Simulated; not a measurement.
# Geometry relaxation of Mn2P3 (part 1 of 2)

Mn2P3 (Pn-3m, 10 atoms in the cell), computed with DFT PBE, scalar-relativistic, plane waves, PAW, spin-polarised.

The structure was made by swapping elements on the sites of another compound; it need not be a known phase. It belongs to a series of runs on one base structure; here: Mg3P2 type (Pn-3m, No. 224). Figures and captions count atoms from 1; the log counts them from 0 in places.

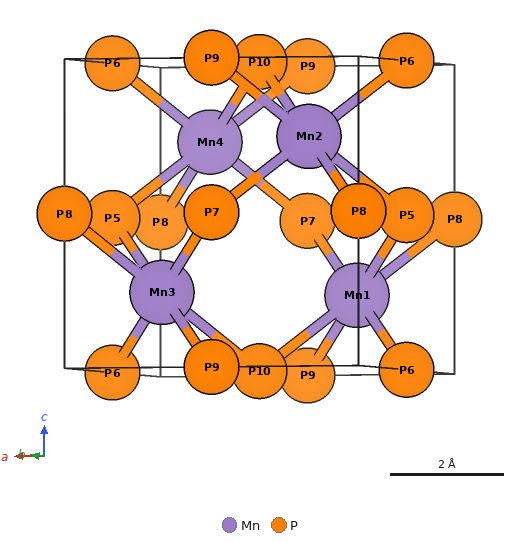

**Figure 1.** The structure as given in the input (ball-and-stick view of the cell of the calculation, seen at an oblique angle; atoms are numbered from 1 in the order of the input). Near neighbours in the crystal (not all of them lie inside the picture): Mn has 6 P at 2.37 Å; P has 4 Mn at 2.37 Å.

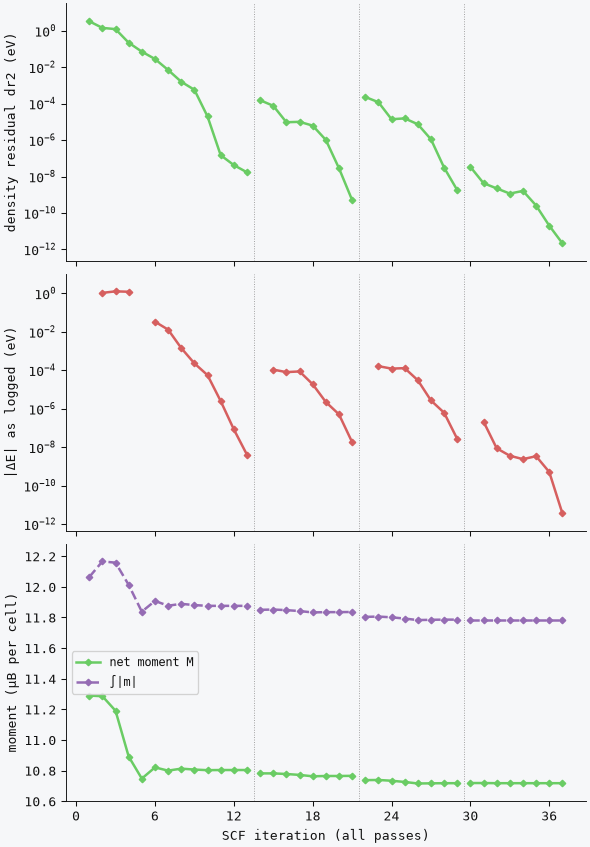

**Figure 2.** Convergence of the self-consistent field: density residual dr2, size of the energy change and magnetic moment against the SCF iteration. The dotted lines part the SCF passes of the relaxation: geometry steps, rejected trials and re-solves on a re-selected basis. The passes take 13, 8, 8 and 8 iterations. The net moment goes from 11.3 to 10.7 μB per cell.

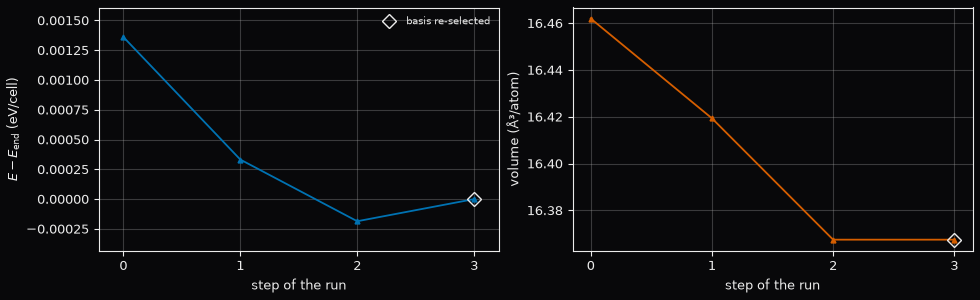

**Figure 3.** Progress of the relaxation, step by step (the first geometry is step 0 here and step 1 in the log). No atom moves by more than 0.005 Å relative to the cell. After 2 geometry steps the energy has fallen by 1.5 meV per cell of the calculation. All forces vanish by symmetry, so only the cell relaxes. The pressure goes from −0.45 to 0.00 GPa. A last SCF at the same geometry on a re-selected plane-wave basis shifts the energy by +0.2 meV per cell of the calculation.

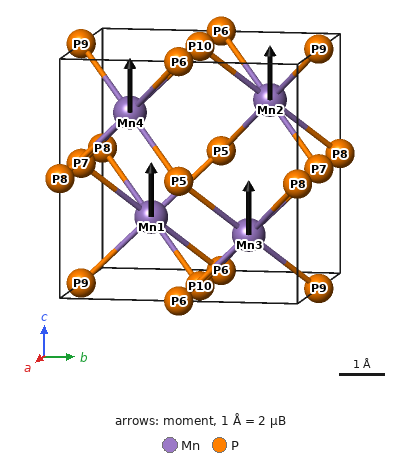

**Figure 4.** Magnetic moments of the sites as black arrows (ball-and-stick view of the cell of the calculation, seen slightly off an axis; atoms are numbered from 1 in the order of the input); small moments hardly show. The run is collinear, so the axis drawn is arbitrary. Site moments: all 4 Mn atoms (2.51 μB); all 6 P atoms (−0.06 μB). They are counted near the atoms and needn't add up to the moment of the cell.

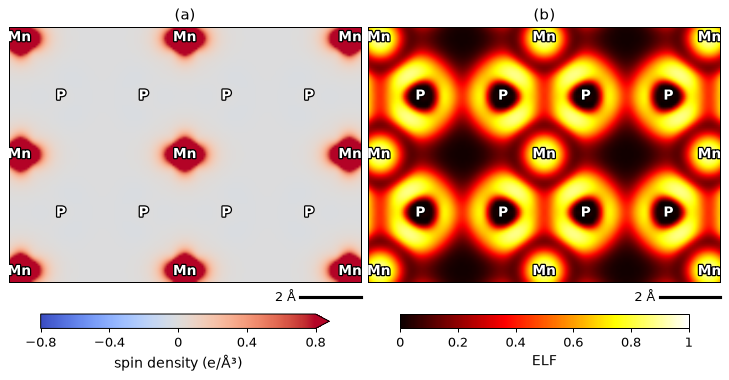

**Figure 5.** (a) spin density (up minus down); (b) ELF on the (011) plane of the conventional cell. Mn–P (2.37 Å): the ELF is about 0.55 at the midpoint (a polar contact without a shared pair, in a metal). The strong features right at Mn lie inside the PAW spheres (semicore, d or f shells) and say nothing about bonding. The cell of the calculation (10 atoms) carries 10.7 μB net. Core electrons are frozen (PAW), so the fields are smoothed inside the atomic spheres.

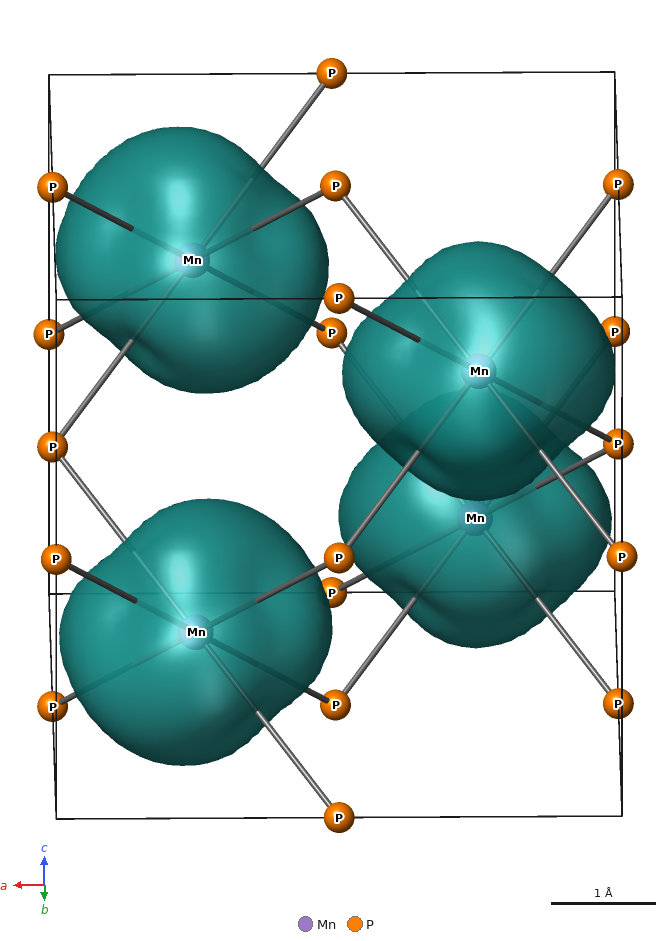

**Figure 6.** Isosurface of the magnetisation density (up minus down) at +0.04 e/Å³ (teal), seen at an oblique angle. Sticks mark near contacts. The outline is the cell set on symmetry axes. The cell of the calculation (10 atoms) carries 10.7 μB net.

The input that produced these results follows, with the program's output.

**Input file**
```yaml
crystal:
  lattice:
    - [5.4805887021, 0.0, 0.0]
    - [0.0, 5.4805887021, 0.0]
    - [0.0, 0.0, 5.4805887021]
  atoms:
    - { symbol: Mn, position: [0.25, 0.25, 0.25], spin: 2.81 }
    - { symbol: Mn, position: [0.25, 0.75, 0.75], spin: 2.81 }
    - { symbol: Mn, position: [0.75, 0.75, 0.25], spin: 2.81 }
    - { symbol: Mn, position: [0.75, 0.25, 0.75], spin: 2.81 }
    - { symbol: P, position: [0.0, 0.5, 0.5] }
    - { symbol: P, position: [0.0, 0.5, 0.0] }
    - { symbol: P, position: [0.5, 0.0, 0.5] }
    - { symbol: P, position: [0.0, 0.0, 0.5] }
    - { symbol: P, position: [0.5, 0.0, 0.0] }
    - { symbol: P, position: [0.5, 0.5, 0.0] }
basis:
  ecutwfc: 420
kpoints:
  mp_grid: { grid: [8, 8, 8] }
hamiltonian:
  xc: pbe
scf:
  occupations: { method: gaussian, width: 0.1 }
output:
  forces: true
  stress: true
  eigenvalues: true
  populations: true
  write_density: true
  write_potential: true
  elf: true
  volumetric_format: npy
magnetization:
  spin_polarized: true
relax:
  adjacent_minimum: "off"
  f_tol: 0.01
  max_steps: 80
  cell: { stress_tol: 0.05 }
```

Launch command:
```bash
dft run input.yaml --threads 1 --pin off --max-ram 2560MiB --backend cpu --events-out ev --progress --plain --runs-dir out
```

**What the program printed**
```
Engine: dft, x86_64-unknown-linux-gnu
Pseudopotentials: kind: paw
Pseudopotential: Mn, paw, valence charge 15, recommended cutoff 420 eV (normal), Mn.paw
Pseudopotential: P, paw, valence charge 5, recommended cutoff 420 eV (normal), P.paw
Functional definition: PBE
  parameter kappa = 0.804
  parameter beta = 0.06672455060314922
  exchange = pbe_x(kappa = kappa, mu = beta*pi^2/3)
  correlation = pbe_c(beta = beta)
Crystal: 10 atoms, lattice volume = 164.620 Å³
Basis set: ecut = 420 eV, 3191 PW (Γ), exchange–correlation on 80×80×80 points (8 copies of the dense FFT grid, shifted against one another)
Bands: 61, of which v1, the nominal top of the filled ones, is band 45 counted from 1 (44 counted from 0)
Symmetry: 48 space group operations
Space group: Pn-3m (ITA 224), of the structure as read, at distance tolerance 5.5e-5 Å
Magnetic group: BNS 224.110 (UNI 1612), of the structure as read, at distance tolerance 5.5e-5 Å
k-points: 35 of 512
Non-local potential: Mn, projectors of the file, l = 0: 3, l = 1: 2, l = 2: 3, l = 3: 1
Non-local potential: P, projectors of the file, l = 0: 2, l = 1: 2, l = 2: 2
PAW form: soft (Blöchl's): semilocal exchange-correlation on the pseudo side does not see the compensation charge
PAW one-centre angular grid: Mn, 590 points (default); XC on 64 Gauss nodes
PAW one-centre angular grid: P, 110 points (default); XC on 64 Gauss nodes
Initial density: superposition of atomic densities (chi_scale 0.1, normalization cell, long waves kept (reshape's long-wave potential 0.00 eV rms))
Starting moments: Σ|m| = 11.24 μB on 4 of 10 sites
Initial wavefunctions: pseudopotential atomic-orbital guess
Functional: x = pbe(κ = 0.804, μ = 0.2195149727645171), c = pbe(β = 0.06672455060314922)
SCF iter   1: F=—  HF=-20128.947043 eV  |F-HF|=—  |Δ(HF+E_count)|=         —  Δρ=3.70e-2 (↑3.19e-2 ↓3.70e-2)  dr2=3.35e0  dr2_m=7.85e-1  M=11.290 μB ∫|m|=12.064 μB  β_m=0.30  ethr=3.10e-3  ⟨swp⟩=7.6  Hψ=17902  notcnv=0  defer=4
Mixer restart at iter 1: flushing history
preconditioner: auto → Kerker (q_TF=auto, 2.467 Å⁻¹)  [metal: Δε(μ)=0.018 eV  Ē_g=6.994 eV  σ=0.100 eV  W_gap=0.10  n_scr=32 (ndim 8)  ℏωp=22.0 eV  f_vac=0.000  D(μ)=6.73/eV (n_scr^D=56)]
spin=Collinear: Kerker preconditioning applied to the charge; magnetization (m = ρ↑ − ρ↓) channel mixes plain (no charge-response kernel on spin).
SCF iter   2: F=—  HF=-20127.876116 eV  |F-HF|=—  |Δ(HF+E_count)|=    1.07e0  Δρ=2.33e-2 (↑2.33e-2 ↓2.25e-2)  dr2=1.45e0  dr2_m=4.74e-1  M=11.286 μB ∫|m|=12.166 μB  β_m=0.45  ethr=3.10e-3  ⟨swp⟩=2.2  Hψ=6230  notcnv=0  defer=399
SCF iter   3: F=—  HF=-20129.158592 eV  |F-HF|=—  |Δ(HF+E_count)|=    1.28e0  Δρ=1.62e-2 (↑1.62e-2 ↓1.41e-2)  dr2=1.24e0  dr2_m=1.42e-1  M=11.191 μB ∫|m|=12.158 μB  β_m=0.73  ethr=1.61e-3  ⟨swp⟩=2.0  Hψ=4948  notcnv=0  defer=406
SCF iter   4: F=—  HF=-20130.373758 eV  |F-HF|=—  |Δ(HF+E_count)|=    1.22e0  Δρ=5.64e-3 (↑3.35e-3 ↓5.64e-3)  dr2=2.23e-1  dr2_m=8.23e-3  M=10.892 μB ∫|m|=12.013 μB  β_m=0.86  ethr=1.38e-3  ⟨swp⟩=2.9  Hψ=7194  notcnv=0  defer=403
SCF iter   5: F=—  HF=-20130.325550 eV  |F-HF|=—  |Δ(HF+E_count)|=         —  Δρ=5.42e-3 (↑5.42e-3 ↓1.96e-3)  dr2=7.20e-2  dr2_m=5.60e-3  M=10.748 μB ∫|m|=11.838 μB  β_m=0.86  ethr=2.47e-4  ⟨swp⟩=2.1  Hψ=7167  notcnv=0  defer=407
Mixer restart at iter 5: flushing history
SCF iter   6: F=—  HF=-20130.359474 eV  |F-HF|=—  |Δ(HF+E_count)|=   3.39e-2  Δρ=4.30e-3 (↑4.30e-3 ↓1.16e-3)  dr2=2.85e-2  dr2_m=4.38e-3  M=10.821 μB ∫|m|=11.908 μB  β_m=0.69  ethr=8.00e-5  ⟨swp⟩=2.0  Hψ=7982  notcnv=0  defer=407
SCF iter   7: F=—  HF=-20130.346327 eV  |F-HF|=—  |Δ(HF+E_count)|=   1.31e-2  Δρ=1.03e-3 (↑1.03e-3 ↓9.06e-4)  dr2=7.10e-3  dr2_m=2.27e-5  M=10.800 μB ∫|m|=11.877 μB  β_m=0.80  ethr=3.17e-5  ⟨swp⟩=2.0  Hψ=7949  notcnv=0  defer=411
SCF iter   8: F=—  HF=-20130.347768 eV  |F-HF|=—  |Δ(HF+E_count)|=   1.44e-3  Δρ=6.57e-4 (↑6.57e-4 ↓3.95e-4)  dr2=1.60e-3  dr2_m=3.06e-5  M=10.813 μB ∫|m|=11.889 μB  β_m=0.84  ethr=7.89e-6  ⟨swp⟩=2.0  Hψ=6721  notcnv=0  defer=410
SCF iter   9: F=—  HF=-20130.347999 eV  |F-HF|=—  |Δ(HF+E_count)|=   2.31e-4  Δρ=3.07e-4 (↑3.07e-4 ↓2.77e-4)  dr2=5.80e-4  dr2_m=1.34e-6  M=10.807 μB ∫|m|=11.881 μB  β_m=0.92  ethr=1.77e-6  ⟨swp⟩=1.9  Hψ=5166  notcnv=0  defer=410
SCF iter  10: F=—  HF=-20130.348055 eV  |F-HF|=—  |Δ(HF+E_count)|=   5.62e-5  Δρ=6.06e-5 (↑6.06e-5 ↓3.70e-5)  dr2=1.99e-5  dr2_m=2.89e-7  M=10.803 μB ∫|m|=11.876 μB  β_m=0.96  ethr=6.44e-7  ⟨swp⟩=2.0  Hψ=5719  notcnv=0  defer=410
SCF iter  11: F=—  HF=-20130.348058 eV  |F-HF|=—  |Δ(HF+E_count)|=   2.53e-6  Δρ=6.50e-6 (↑6.08e-6 ↓6.50e-6)  dr2=1.49e-7  dr2_m=4.43e-8  M=10.804 μB ∫|m|=11.876 μB  β_m=0.98  ethr=2.22e-8  ⟨swp⟩=2.0  Hψ=5914  notcnv=0  defer=410
SCF iter  12: F=—  HF=-20130.348058 eV  |F-HF|=—  |Δ(HF+E_count)|=   8.56e-8  Δρ=2.78e-6 (↑1.90e-6 ↓2.78e-6)  dr2=4.26e-8  dr2_m=5.01e-10  M=10.804 μB ∫|m|=11.876 μB  β_m=0.99  ethr=1.65e-10  ⟨swp⟩=2.0  Hψ=6697  notcnv=0  defer=410
SCF iter  13: F=-20130.348058 eV  HF=-20130.348058 eV  |F-HF|=1.31e-8  |Δ(HF+E_count)|=   4.11e-9  Δρ=2.11e-6 (↑9.79e-7 ↓2.11e-6)  dr2=1.71e-8  dr2_m=6.75e-10  M=10.804 μB ∫|m|=11.876 μB  ethr=4.74e-11  ⟨swp⟩=13.5  Hψ=30552  notcnv=0
SCF 1 converged in 13 iterations: F = -20130.348058 eV  dr2 = 1.71e-8
  greatest PAW one-centre occupation: 1.001 electrons in one spin orbital (limit 2), on the Mn atom at site 3 (counted from 0), in its partial waves of l = 1
relax step   1: F+E_penalty+E_count = -20130.34805762 eV  Δ(F+E_penalty+E_count) = +0.000e0 eV  max|allowed force component| = 2.833e-17 eV/Å  Δτ_max = 0.0000 Å  P = -0.453 GPa  Ω = 164.620 Å³  (13 SCF iters, dr2 threshold 1.00e-7 eV, accepted)
Crystal: 10 atoms, lattice volume = 164.193 Å³
Initial density: handed on by an earlier stage of this run
Starting moments: Σ|m| = 11.24 μB on 4 of 10 sites; this step starts from the density that it was given
Initial wavefunctions: those handed on with the density
iter 1 solved again at ethr=1.59e-7 eV; its pass at ethr=3.10e-3 eV (dr2=1.44e-4 eV) is discarded
SCF iter   1: F=—  HF=-20130.348788 eV  |F-HF|=—  |Δ(HF+E_count)|=         —  Δρ=5.06e-4 (↑5.06e-4 ↓2.09e-4)  dr2=1.55e-4  dr2_m=1.76e-4  M=10.782 μB ∫|m|=11.850 μB  β_m=0.65  ethr=1.59e-7  ⟨swp⟩=2.1  Hψ=18232  notcnv=0
preconditioner: auto → Kerker (q_TF=auto, 1.919 Å⁻¹)  [metal: Δε(μ)=0.010 eV  Ē_g=6.866 eV  σ=0.100 eV  W_gap=0.06  n_scr=18 (ndim 8)  ℏωp=22.1 eV  f_vac=0.002  D(μ)=8.40/eV (n_scr^D=80)]
spin=Collinear: Kerker preconditioning applied to the charge; magnetization (m = ρ↑ − ρ↓) channel mixes plain (no charge-response kernel on spin).
SCF iter   2: F=—  HF=-20130.348897 eV  |F-HF|=—  |Δ(HF+E_count)|=   1.09e-4  Δρ=1.78e-4 (↑7.84e-5 ↓1.78e-4)  dr2=7.67e-5  dr2_m=6.86e-6  M=10.782 μB ∫|m|=11.852 μB  β_m=0.46  ethr=1.59e-7  ⟨swp⟩=2.0  Hψ=7243  notcnv=0
SCF iter   3: F=—  HF=-20130.348977 eV  |F-HF|=—  |Δ(HF+E_count)|=   8.08e-5  Δρ=1.39e-4 (↑1.27e-4 ↓1.39e-4)  dr2=9.58e-6  dr2_m=2.51e-5  M=10.778 μB ∫|m|=11.848 μB  β_m=0.73  ethr=8.52e-8  ⟨swp⟩=2.1  Hψ=7161  notcnv=0
SCF iter   4: F=—  HF=-20130.349065 eV  |F-HF|=—  |Δ(HF+E_count)|=   8.78e-5  Δρ=9.41e-5 (↑3.25e-5 ↓9.41e-5)  dr2=1.01e-5  dr2_m=5.66e-6  M=10.772 μB ∫|m|=11.842 μB  β_m=0.85  ethr=1.06e-8  ⟨swp⟩=2.0  Hψ=6329  notcnv=0
SCF iter   5: F=—  HF=-20130.349084 eV  |F-HF|=—  |Δ(HF+E_count)|=   1.89e-5  Δρ=5.16e-5 (↑5.16e-5 ↓1.75e-5)  dr2=6.26e-6  dr2_m=5.16e-7  M=10.763 μB ∫|m|=11.833 μB  β_m=0.92  ethr=1.06e-8  ⟨swp⟩=2.8  Hψ=8216  notcnv=0
SCF iter   6: F=—  HF=-20130.349086 eV  |F-HF|=—  |Δ(HF+E_count)|=   2.26e-6  Δρ=1.92e-5 (↑1.92e-5 ↓8.09e-6)  dr2=1.03e-6  dr2_m=5.87e-8  M=10.765 μB ∫|m|=11.835 μB  β_m=0.96  ethr=6.96e-9  ⟨swp⟩=2.0  Hψ=5719  notcnv=0
SCF iter   7: F=—  HF=-20130.349087 eV  |F-HF|=—  |Δ(HF+E_count)|=   5.16e-7  Δρ=2.89e-6 (↑2.89e-6 ↓1.51e-6)  dr2=2.87e-8  dr2_m=9.50e-10  M=10.765 μB ∫|m|=11.835 μB  β_m=0.98  ethr=1.15e-9  ⟨swp⟩=2.2  Hψ=6692  notcnv=0
SCF iter   8: F=-20130.349087 eV  HF=-20130.349087 eV  |F-HF|=2.22e-10  |Δ(HF+E_count)|=   1.86e-8  Δρ=2.95e-7 (↑2.95e-7 ↓2.46e-7)  dr2=5.15e-10  dr2_m=2.79e-12  M=10.766 μB ∫|m|=11.836 μB  ethr=3.19e-11  ⟨swp⟩=6.9  Hψ=27425  notcnv=0
SCF 2 converged in 8 iterations: F = -20130.349087 eV  dr2 = 5.15e-10
relax step   2: F+E_penalty+E_count = -20130.34908697 eV  Δ(F+E_penalty+E_count) = -1.029e-3 eV  max|allowed force component| = 3.799e-17 eV/Å  Δτ_max = 0.0000 Å  P = -0.250 GPa  Ω = 164.193 Å³  energy of the carried Pulay correction = +9.403e-5 eV  (8 SCF iters, dr2 threshold 5.14e-7 eV, accepted)
Crystal: 10 atoms, lattice volume = 163.675 Å³
iter 1 solved again at ethr=2.42e-7 eV; its pass at ethr=3.10e-3 eV (dr2=2.17e-4 eV) is discarded
```

Cost: the PBE cell relaxation behind this (10 atoms in its input) took 4.4 min of wall time on one thread of Intel Xeon Platinum 8488C (Sapphire Rapids), with a peak memory of 0.84 GiB. The host was shared with other jobs. The program was a development build.
